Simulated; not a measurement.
# WO2 monolayer (2H): modes against biaxial strain in the plane of the sheet

Wanted: the shifts of the zone-centre modes of WO2 monolayer (2H) with strain.

Main program and level: unnamed code; DFT LDA, scalar-relativistic, plane waves, PAW; PAW set soft_1.

## 1. The starting structure

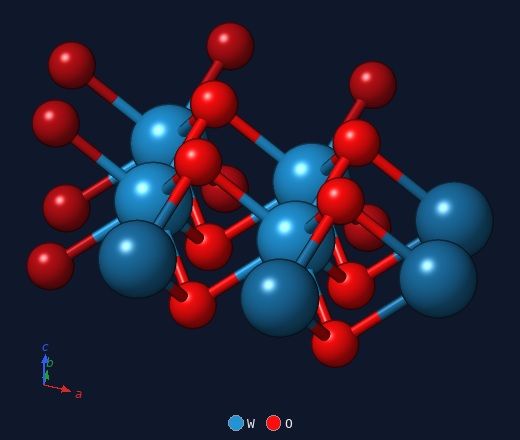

Start, viewed slightly off an axis; tungsten blue, oxygen red. 2×2×1 cells are drawn. Some periodic images of atoms are drawn too.

The cell holds 3 atoms: 1 W and 2 O. Cell: a = 2.820 Å, b = 2.820 Å, c = 28.700 Å, α = 90.0°, β = 90.0°, γ = 120.0°. Vacuum lies along c. The height across the vacuum is the one that the program set for its solve, not the one typed.

## 2. Bringing the structure to rest

The cell and atoms are relaxed, since residual forces and stress would shift the frequencies. The program lengthens the typed cell of 20.0 Å along the normal to 28.7 Å, as its cut-off of the electrostatics needs, and moves no atom.

input.yaml

```yaml
crystal:
  lattice:
    - [2.82, 0.0, 0.0]
    - [-1.41, 2.44219, 0.0]
    - [0.0, 0.0, 20.0]
  atoms:
    - { symbol: W, position: [0.333333, 0.666667, 0.5] }
    - { symbol: O, position: [0.666667, 0.333333, 0.56125] }
    - { symbol: O, position: [0.666667, 0.333333, 0.43875] }
  periodic: [true, true, false]
kpoints:
  mp_grid: { grid: [12, 12, 1] }
hamiltonian:
  xc: lda
  pseudopotentials: { kind: paw, paw: { folder: soft_1 }, xc_functional: pbe }
scf:
  occupations: { method: gaussian, width: 0.02 }
output:
  forces: true
  stress: true
  eigenvalues: true
relax:
  adjacent_minimum: "off"
  f_tol: 0.005
  max_steps: 80
  cell: { stress_2d_tol: 0.02 }
```

Command:

```bash
> dft run input.yaml --threads 4 --pin off --max-ram 16384MiB --backend cpu --events-out ev --progress --plain --runs-dir out
```

Numbers of over 12 decimals in the logs are rounded to 6 here.

Output:

```text
Warning: crystal.periodic: the lattice vector that does not repeat stood 0.000° off the slab's normal, 20.000 Å along it as the deck builds it. The run solves the slab on a vector along the normal, 28.700 Å long, with every atom where it was (on the deck's vector they left 17.55 Å outside them, and the widest stretch free of ions among them is 1.23 Å). A fractional position that the run reports is one of the run's ce [...]
Warning: the atoms were moved onto the symmetric positions of the space group found under crystal.symmetry.tolerance 1.0e-5 (fractional; no operation is sought that the atoms, as they stand in a round, miss by more than twice it, and no atom is moved by as much as it), and the run uses the moved positions. Before a round's move an operation carried an atom to 3.76e-6 Å from where it should land, the largest such dist [...]
crystal.periodic: the lattice vector that does not repeat stood 0.000° off the slab's normal, 20.000 Å along it as the deck builds it. The run solves the slab on a vector along the normal, 28.700 Å long, with every atom where it was (on the deck's vector they left 17.55 Å outside them, and the widest stretch free of ions among them is 1.23 Å). A fractional position that the run reports is one of the run's cell, which [...]
Engine: dft, aarch64-unknown-linux-gnu
Pseudopotentials: kind: paw
Pseudopotential: W, paw, valence charge 14, recommended cutoff 420 eV (normal), soft_1/W.paw
Pseudopotential: O, paw, valence charge 6, recommended cutoff 420 eV (normal), soft_1/O.paw
Functional definition: SPW92
  exchange = slater_x
  correlation = pw_c
Crystal: 3 atoms, lattice volume = 197.656 Å³
Basis set: ecut = 420 eV, 3899 PW (Γ)
Bands: 17, of which v1, the nominal top of the filled ones, is band 13 counted from 1 (12 counted from 0)
Symmetry: 12 space group operations
Space group: P-6m2 (ITA 187), of the structure as read, at distance tolerance 5.8e-5 Å
k-points: 19 of 144 (time reversal used)
Non-local potential: W, projectors of the file, l = 0: 3, l = 1: 2, l = 2: 2, l = 3: 1
Non-local potential: O, projectors of the file, l = 0: 2, l = 1: 2, l = 2: 1
PAW form: soft (Blöchl's): semilocal exchange-correlation on the pseudo side does not see the compensation charge
PAW frozen core: W, regenerated for the run's functional, and the local potential with it (the file was generated under x = pbe(κ = 0.804, μ = 0.219515), c = pbe(β = 0.066725))
PAW frozen core: O, regenerated for the run's functional, and the local potential with it (the file was generated under x = pbe(κ = 0.804, μ = 0.219515), c = pbe(β = 0.066725))
PAW one-centre angular grid: W, 590 points (default); XC on 64 Gauss nodes
PAW one-centre angular grid: O, 110 points (default); XC on 64 Gauss nodes
Initial density: superposition of atomic densities (neutral atoms: chi_scale 0, normalization atom)
Initial wavefunctions: pseudopotential atomic-orbital guess
Functional: x = slater, c = lda
SCF iter   1: F=—  HF=-11244.349523 eV  |F-HF|=—  |Δ(HF+E_count)|=         —  Δρ=6.64e-2  dr2=9.37e0  ethr=3.10e-3  ⟨swp⟩=14.5  Hψ=2958  notcnv=0
preconditioner: auto → none  [insulator: Δε(μ)=1.886 eV  Ē_g=13.352 eV  σ=0.020 eV  W_gap=1.00  n_scr=16 (ndim 8)  ℏωp=11.2 eV  f_vac=0.800  D(μ)=0.00/eV (n_scr^D=0)  ε∞_Penn≈1.7]
SCF iter   2: F=—  HF=-11244.727820 eV  |F-HF|=—  |Δ(HF+E_count)|=   3.78e-1  Δρ=8.07e-2  dr2=1.45e1  ethr=3.10e-3  ⟨swp⟩=6.6  Hψ=1514  notcnv=0
preconditioner: auto → LDOS  [insulator: Δε(μ)=0.209 eV  Ē_g=10.711 eV  σ=0.020 eV  W_gap=0.57  n_scr=16 (ndim 8)  ℏωp=11.2 eV  f_vac=0.807  D(μ)=0.99/eV (n_scr^D=8)  ε∞_Penn≈2.1  β→1.0]
SCF iter   3: F=—  HF=-11242.161864 eV  |F-HF|=—  |Δ(HF+E_count)|=    2.57e0  Δρ=1.21e-2  dr2=9.84e-2  ethr=3.10e-3  ⟨swp⟩=5.3  Hψ=1212  notcnv=0
SCF iter   4: F=—  HF=-11242.146965 eV  |F-HF|=—  |Δ(HF+E_count)|=   1.49e-2  Δρ=2.09e-3  dr2=2.11e-2  ethr=3.78e-4  ⟨swp⟩=3.6  Hψ=1010  notcnv=0
SCF iter   5: F=—  HF=-11242.142157 eV  |F-HF|=—  |Δ(HF+E_count)|=   4.81e-3  Δρ=1.09e-3  dr2=4.02e-3  ethr=8.10e-5  ⟨swp⟩=3.1  Hψ=728  notcnv=0
SCF iter   6: F=—  HF=-11242.141326 eV  |F-HF|=—  |Δ(HF+E_count)|=   8.31e-4  Δρ=2.78e-4  dr2=1.91e-4  ethr=1.55e-5  ⟨swp⟩=3.8  Hψ=840  notcnv=0
SCF iter   7: F=—  HF=-11242.141293 eV  |F-HF|=—  |Δ(HF+E_count)|=   3.31e-5  Δρ=5.32e-5  dr2=8.08e-6  ethr=7.34e-7  ⟨swp⟩=4.1  Hψ=755  notcnv=0
SCF iter   8: F=—  HF=-11242.141389 eV  |F-HF|=—  |Δ(HF+E_count)|=   9.55e-5  Δρ=1.16e-5  dr2=3.77e-7  ethr=3.11e-8  ⟨swp⟩=3.1  Hψ=648  notcnv=0
SCF iter   9: F=-11242.141389 eV  HF=-11242.141389 eV  |F-HF|=2.02e-8  |Δ(HF+E_count)|=   8.66e-8  Δρ=2.72e-6  dr2=2.52e-8  ethr=3.85e-10  ⟨swp⟩=12.7  Hψ=2293  notcnv=0
SCF 1 converged in 9 iterations: F = -11242.141389 eV  dr2 = 2.52e-8
  greatest PAW one-centre occupation: 0.999 electrons in one spin orbital (limit 2), on the W atom at site 0 (counted from 0), in its partial waves of l = 0
relax step   1: F+E_penalty+E_count = -11242.14138851 eV  Δ(F+E_penalty+E_count) = +0.000e0 eV  max|allowed force component| = 5.017e-1 eV/Å  Δτ_max = 0.0000 Å  P = -4.461 N/m  Ω = 197.656 Å³  fix = [c, alpha, beta]  reactions: c -0.000 N/m  (9 SCF iters, dr2 threshold 1.00e-7 eV, accepted)
Crystal: 3 atoms, lattice volume = 192.655 Å³
Basis set: ecut = 420 eV, 3815 PW (Γ)
Initial density: handed on by an earlier stage of this run
Initial wavefunctions: those handed on with the density
iter 1 solved again at ethr=1.25e-5 eV; its pass at ethr=3.10e-3 eV (dr2=3.25e-3 eV) is discarded
SCF iter   1: F=—  HF=-11242.167295 eV  |F-HF|=—  |Δ(HF+E_count)|=         —  Δρ=1.94e-3  dr2=6.01e-3  ethr=1.25e-5  ⟨swp⟩=5.4  Hψ=3315  notcnv=0
eigensolver tolerance schedule calibrated: the retry pair's looser diagonalisation under-reported the residual by θ = 0.46 (0.19/decade); ethr = c·dr2/N_el runs at the constant in force after the calibration composes with the one it found (an armed cap, an earlier calibration), c = 2.7e-2
preconditioner: auto → none  [insulator: Δε(μ)=1.546 eV  Ē_g=12.098 eV  σ=0.020 eV  W_gap=1.00  n_scr=16 (ndim 8)  ℏωp=11.4 eV  f_vac=0.811  D(μ)=0.00/eV (n_scr^D=0)  ε∞_Penn≈1.9]
SCF iter   2: F=—  HF=-11242.165509 eV  |F-HF|=—  |Δ(HF+E_count)|=   1.79e-3  Δρ=8.40e-4  dr2=1.23e-3  ethr=6.28e-6  ⟨swp⟩=4.2  Hψ=880  notcnv=0
SCF iter   3: F=—  HF=-11242.165413 eV  |F-HF|=—  |Δ(HF+E_count)|=   9.55e-5  Δρ=5.57e-4  dr2=6.77e-4  ethr=1.29e-6  ⟨swp⟩=4.2  Hψ=1007  notcnv=0
SCF iter   4: F=—  HF=-11242.165403 eV  |F-HF|=—  |Δ(HF+E_count)|=   1.08e-5  Δρ=2.34e-4  dr2=9.70e-5  ethr=7.07e-7  ⟨swp⟩=2.9  Hψ=570  notcnv=0
SCF iter   5: F=—  HF=-11242.165392 eV  |F-HF|=—  |Δ(HF+E_count)|=   1.05e-5  Δρ=5.51e-5  dr2=4.96e-6  ethr=1.01e-7  ⟨swp⟩=3.7  Hψ=759  notcnv=0
SCF iter   6: F=-11242.165392 eV  HF=-11242.165392 eV  |F-HF|=3.55e-8  |Δ(HF+E_count)|=   3.43e-7  Δρ=9.33e-6  dr2=8.81e-8  ethr=3.13e-10  ⟨swp⟩=10.1  Hψ=2601  notcnv=0
the search or the solves at the SCF's close seem to have found levels that the self-consistency loop had missed (the run counts 1). By its estimate they hold under 1e-12 electrons; where the run keeps them, the occupations were computed again with them
SCF 2 converged in 6 iterations: F = -11242.165392 eV  dr2 = 8.81e-8
relax step   2: F+E_penalty+E_count = -11242.16539181 eV  Δ(F+E_penalty+E_count) = -2.400e-2 eV  max|allowed force component| = 1.478e-1 eV/Å  Δτ_max = 0.0016 Å  P = +0.992 N/m  Ω = 192.655 Å³  energy of the carried Pulay correction = +3.357e-3 eV  fix = [c, alpha, beta]  reactions: c +0.000 N/m  (6 SCF iters, dr2 threshold 3.00e-7 eV, accepted)
Crystal: 3 atoms, lattice volume = 194.058 Å³
Basis set: ecut = 420 eV, 3839 PW (Γ)
iter 1 solved again at ethr=1.27e-6 eV; its pass at ethr=3.10e-3 eV (dr2=3.29e-4 eV) is discarded
SCF iter   1: F=—  HF=-11242.166814 eV  |F-HF|=—  |Δ(HF+E_count)|=         —  Δρ=6.65e-4  dr2=3.65e-4  ethr=1.27e-6  ⟨swp⟩=5.4  Hψ=3066  notcnv=0
preconditioner: auto → none  [insulator: Δε(μ)=1.376 eV  Ē_g=12.091 eV  σ=0.020 eV  W_gap=1.00  n_scr=16 (ndim 8)  ℏωp=11.3 eV  f_vac=0.812  D(μ)=0.00/eV (n_scr^D=0)  ε∞_Penn≈1.9]
SCF iter   2: F=—  HF=-11242.166717 eV  |F-HF|=—  |Δ(HF+E_count)|=   9.69e-5  Δρ=2.78e-4  dr2=9.37e-5  ethr=1.27e-6  ⟨swp⟩=2.4  Hψ=547  notcnv=0
SCF iter   3: F=—  HF=-11242.166815 eV  |F-HF|=—  |Δ(HF+E_count)|=   9.78e-5  Δρ=2.41e-4  dr2=9.89e-5  ethr=3.60e-7  ⟨swp⟩=3.4  Hψ=693  notcnv=0
SCF iter   4: F=—  HF=-11242.166795 eV  |F-HF|=—  |Δ(HF+E_count)|=   1.99e-5  Δρ=5.78e-5  dr2=2.30e-6  ethr=3.60e-7  ⟨swp⟩=2.7  Hψ=515  notcnv=0
SCF iter   5: F=-11242.166795 eV  HF=-11242.166796 eV  |F-HF|=9.16e-8  |Δ(HF+E_count)|=   3.94e-7  Δρ=1.56e-5  dr2=1.93e-7  ethr=1.15e-9  ⟨swp⟩=9.2  Hψ=2550  notcnv=0
SCF 3 converged in 5 iterations: F = -11242.166795 eV  dr2 = 1.93e-7
relax step   3: F+E_penalty+E_count = -11242.16679548 eV  Δ(F+E_penalty+E_count) = -1.404e-3 eV  max|allowed force component| = 4.941e-2 eV/Å  Δτ_max = 0.0092 Å  P = -0.045 N/m  Ω = 194.058 Å³  energy of the carried Pulay correction = +2.406e-3 eV  fix = [c, alpha, beta]  reactions: c -0.000 N/m  (5 SCF iters, dr2 threshold 3.00e-7 eV, accepted)
[...]
relax step   4: F+E_penalty+E_count = -11242.16698480 eV  Δ(F+E_penalty+E_count) = -1.893e-4 eV  max|allowed force component| = 1.276e-3 eV/Å  Δτ_max = 0.0019 Å  P = -0.005 N/m  Ω = 193.922 Å³  energy of the carried Pulay correction = +2.498e-3 eV  fix = [c, alpha, beta]  reactions: c -0.000 N/m  (5 SCF iters, dr2 threshold 1.53e-7 eV, accepted)
[...]
relax step   5: F+E_penalty+E_count = -11242.16478172 eV  Δ(F+E_penalty+E_count) = +2.203e-3 eV  max|allowed force component| = 1.995e-3 eV/Å  Δτ_max = 0.0000 Å  P = -0.073 N/m  Ω = 193.922 Å³  fix = [c, alpha, beta]  reactions: c -0.000 N/m  stress off target by 7.30e-2 N/m on what of the cell is left free  SCF on the basis re-selected at this cell (its energy is not comparable with the rows above)  (7 SCF iters)
[...]
relax step   6: F+E_penalty+E_count = -11242.16483368 eV  Δ(F+E_penalty+E_count) = -5.196e-5 eV  max|allowed force component| = 1.043e-3 eV/Å  Δτ_max = 0.0000 Å  P = +0.002 N/m  Ω = 193.852 Å³  energy of the carried Pulay correction = +4.662e-5 eV  fix = [c, alpha, beta]  reactions: c +0.000 N/m  (5 SCF iters, dr2 threshold 8.59e-9 eV, accepted)
iter 1 solved again at ethr=1.64e-7 eV; its pass at ethr=3.10e-3 eV (dr2=4.27e-5 eV) is discarded
SCF iter   1: F=—  HF=-11242.164698 eV  |F-HF|=—  |Δ(HF+E_count)|=         —  Δρ=1.40e-6  dr2=1.70e-9  ethr=1.64e-7  ⟨swp⟩=7.2  Hψ=5095  notcnv=0
eigensolver tolerance schedule: the retry pair's looser diagonalisation over-reported the residual by 25167.32 of it (diagonalisation noise at an unbounded share of the residual, at the tolerance the schedule requests for it); recorded, not acted on — ethr = c·dr2/N_el stays at c = 1.0e-1
SCF iter   2: F=—  HF=-11242.164799 eV  |F-HF|=—  |Δ(HF+E_count)|=   1.01e-4  Δρ=9.08e-7  dr2=2.03e-9  ethr=6.52e-12  ⟨swp⟩=7.1  Hψ=1486  notcnv=0
SCF iter   3: F=—  HF=-11242.164799 eV  |F-HF|=—  |Δ(HF+E_count)|=  4.91e-10  Δρ=6.10e-7  dr2=3.83e-10  ethr=6.52e-12  ⟨swp⟩=2.6  Hψ=478  notcnv=0
SCF iter   4: F=—  HF=-11242.164799 eV  |F-HF|=—  |Δ(HF+E_count)|=  3.82e-11  Δρ=5.24e-7  dr2=5.27e-10  ethr=1.47e-12  ⟨swp⟩=3.8  Hψ=741  notcnv=0
SCF iter   5: F=—  HF=-11242.164799 eV  |F-HF|=—  |Δ(HF+E_count)|=  8.91e-11  Δρ=7.92e-8  dr2=2.32e-11  ethr=1.47e-12  ⟨swp⟩=3.2  Hψ=640  notcnv=0
SCF iter   6: F=-11242.164799 eV  HF=-11242.164799 eV  |F-HF|=2.36e-11  |Δ(HF+E_count)|=  3.27e-11  Δρ=2.20e-8  dr2=1.03e-12  ethr=1.00e-12  ⟨swp⟩=12.0  Hψ=2700  notcnv=0
SCF 7 converged in 6 iterations: F = -11242.164799 eV  dr2 = 1.03e-12
relax step   7: F+E_penalty+E_count = -11242.16479856 eV  Δ(F+E_penalty+E_count) = +3.512e-5 eV  max|allowed force component| = 1.038e-3 eV/Å  Δτ_max = 0.0000 Å  P = +0.001 N/m  Ω = 193.852 Å³  fix = [c, alpha, beta]  reactions: c +0.000 N/m  stress off target by 1.26e-3 N/m on what of the cell is left free  SCF on the basis re-selected at this cell (its energy is not comparable with the rows above)  (6 SCF iters)
basis re-selected at this cell: Δ(F+E_penalty+E_count) = +3.512e-5 eV, ΔP = -0.001 N/m vs the last step (what re-selecting the basis moved, of the pressure what is left beyond the Pulay correction that the steps carried, after the strain that the cell walked since its last selection, with what the two solves' SCF thresholds leave and, on support functions, any second-order correction that the steps lacked; it is no m [...]
SCF converged after 6 iterations
Free energy (F): -11242.164799 eV
Harris-Foulkes:  -11242.164799 eV  (|F-HF|=2.36e-11)
Internal energy: -11242.164799 eV  (E = F + TS)
E sigma→0 (E₀):  -11242.164799 eV
Fermi energy:    -5.847824 eV
--- Per-component energies (eV) ---
  E_band       = -712.295253
  E_kinetic    = 758.307195
  E_local      = -56351.844318  (includes V_loc(G=0)·N_el)
  E_nonlocal   = 88.619267
  E_hartree    = 27729.923512
  E_xc         = -406.497064
  E_vxc        = -412.265442  (∫ρ·V_xc dr)
  E_paw        = -8627.172891  (= ΣΔE_a)
  E_vpaw       = -254.960835  (= ΣTr[D̂ρ^β])
  E_aug_tail   = 0.001754  (compensation charges beyond the density's cutoff)
  E_ewald      = 25566.020654
  E_core_change = 0.477092  (= ΣΔE_core)
  E_smearing   = -0.000000  (= −TS)
  E_closure    = 0.000000  (closes the sum)
  Σ components = -11242.164799   (vs F -11242.164799, Δ=0.00e0)
--- Forces (eV/Å), atoms counted from 1 ---
  atom   1  W      0.00000000    -0.00000000     0.00000000
  atom   2  O      0.00000000     0.00000000     0.00103819
  atom   3  O      0.00000000     0.00000000    -0.00103819
  max |Σ_I F_I| component: 3.98e-16 eV/Å
--- 2D stress c σ (N/m, compression-positive) ---
        0.001258      -0.000000       0.000000
        0.000000       0.001258       0.000000
        0.000000       0.000000       0.000000
  P = ½ c Tr σ = 0.0013 N/m
--- Band table (eV; the first three rows and the last of 19) ---
  k-point 0: bands = [... 9 lower, -11.2804, -11.2804, -10.2749, -6.5520, -4.5578, -4.5578, -3.5560, -3.5560]
  k-point 1: bands = [... 9 lower, -11.5738, -11.4255, -10.0853, -6.7963, -4.5260, -4.4240, -3.6819, -3.3538]
  k-point 2: bands = [... 9 lower, -12.0896, -11.7892, -9.9083, -7.4768, -4.3973, -4.0623, -3.7765, -2.8385]
  k-point 18: bands = [... 9 lower, -12.5031, -11.1508, -10.5758, -8.2520, -5.1435, -1.8732, -1.7377, -1.2631]
--- Relaxed structure (5 steps of the walk, 5 accepted, 2 SCFs on fresh bases) ---
  F+E_penalty+E_count = -11242.16479856 eV   max|allowed force component| = 1.038e-3 eV/Å   (the final SCF, on the basis selected at the relaxed cell)
  cell:  # Å, volume = 193.8523 Å³
    - [2.792732, 0.0, 0.0]
    - [-1.396366, 2.418577, 0.0]
    - [0.0, 0.0, 28.700000]
  atoms:
    - { symbol: W, position: [0.333333, 0.666667, 0.348432] }
    - { symbol: O, position: [0.666667, 0.333333, 0.390803] }
    - { symbol: O, position: [0.666667, 0.333333, 0.306061] }
```

The job ended after 13 s (4 threads of Arm Neoverse V2, shared host; peak memory 0.44 GiB; 48 s of CPU time).

Step by step:

```csv
step,energy less that of the first step (eV),largest force component (eV/Å),volume (Å³)
1,0.0000,0.5017,197.66
2,-0.0240,0.1478,192.66
3,-0.0254,0.0494,194.06
4,-0.0256,0.0013,193.92
5*,-0.0234,0.0020,193.92
6,-0.0234,0.0010,193.85
7*,-0.0234,0.0010,193.85
```

Relaxation steps marked * repeat the geometry before them on a plane-wave basis chosen anew for their cell, so energy and pressure can jump there.

Forces are held to the 12 operations that the run works with; a distortion that breaks them can't arise in this run.

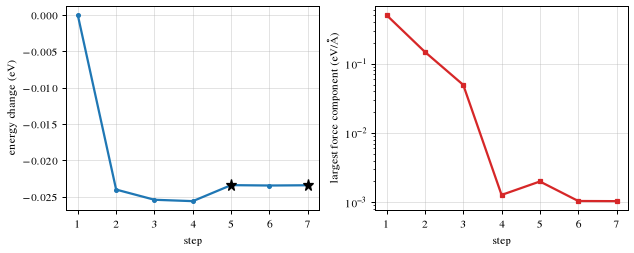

Energy and largest force along the relaxation. Stars mark steps on a basis chosen anew.

```csv
cell as run,before,after,change
a (Å),2.820,2.793,-1.0 %
b (Å),2.820,2.793,-1.0 %
```

The relaxed structure:

```xyz
3
Lattice="2.7927 0.0000 0.0000 -1.3964 2.4186 0.0000 0.0000 0.0000 28.7000" Properties=species:S:1:pos:R:3
W     0.0000    1.6124   10.0000
O     1.3964    0.8062   11.2160
O     1.3964    0.8062    8.7840
```

This step gave:

```
gap on the k-mesh : 1.409 eV
area per atom     : 2.251 Å²
```

The relaxation ends with a largest force component of 0.0010 eV/Å.

## 3. Tight relaxation

Phonons need small forces and stress, so the relaxation is finished with tight tolerances on 12×12×1 k points.

input.yaml, the sections that differ from step 2:

```yaml
crystal:
  lattice:
    - [2.7927317448, 0.0, 0.0]
    - [-1.3963658724, 2.418576637, 0.0]
    - [0.0, 0.0, 28.7]
  atoms:
    - { symbol: W, position: [0.3333333333, 0.6666666667, 0.3484320557] }
    - { symbol: O, position: [0.6666666667, 0.3333333333, 0.3908030299] }
    - { symbol: O, position: [0.6666666667, 0.3333333333, 0.3060610816] }
  periodic: [true, true, false]
scf:
  occupations: { method: fixed }
relax:
  adjacent_minimum: "off"
  f_tol: 0.001
  max_steps: 60
  cell: { stress_2d_tol: 0.002 }
# kpoints, hamiltonian, output: as in step 2
```

Output:

```text
[...]
Crystal: 3 atoms, lattice volume = 193.852 Å³
Basis set: ecut = 420 eV, 3827 PW (Γ)
Bands: 17, of which v1, the nominal top of the filled ones, is band 13 counted from 1 (12 counted from 0)
Symmetry: 12 space group operations
[...]
k-points: 19 of 144 (time reversal used)
[...]
--- Relaxed structure (3 steps of the walk, 3 accepted, 1 SCFs on fresh bases) ---
[...]
cell:  # Å, volume = 193.8515 Å³
    - [2.792726, 0, 0]
    - [-1.396363, 2.418572, 0]
    - [0, 0, 28.7]
  atoms:
    - { symbol: W, position: [0.333333, 0.666667, 0.348432] }
    - { symbol: O, position: [0.666667, 0.333333, 0.390804] }
    - { symbol: O, position: [0.666667, 0.333333, 0.306060] }
[key lines of the parts left out:]
SCF converged after 10 iterations
Free energy (F): -11242.164799 eV
Fermi energy:    -6.552318 eV
P = ½ c Tr σ = 0.0001 N/m
```

Elapsed: 7.7 s, on 4 threads; peak memory 0.43 GiB.

Little changed from the start: no atom moved by 0.005 Å and no cell edge by 0.1 %.

The largest force component left is 0.0032 meV/Å, within the tolerances set.

[end of part 1 of 2]

[Logs are printed without paths, hosts, clocks, repeated set-up lines and the standing remarks that a program may print on its own settings, such as how far it seeks lower states.]

[Hosts, paths, dates, database ids (printed as entryN), source tags and the programs' standing remarks are cut or masked in the printed files.]
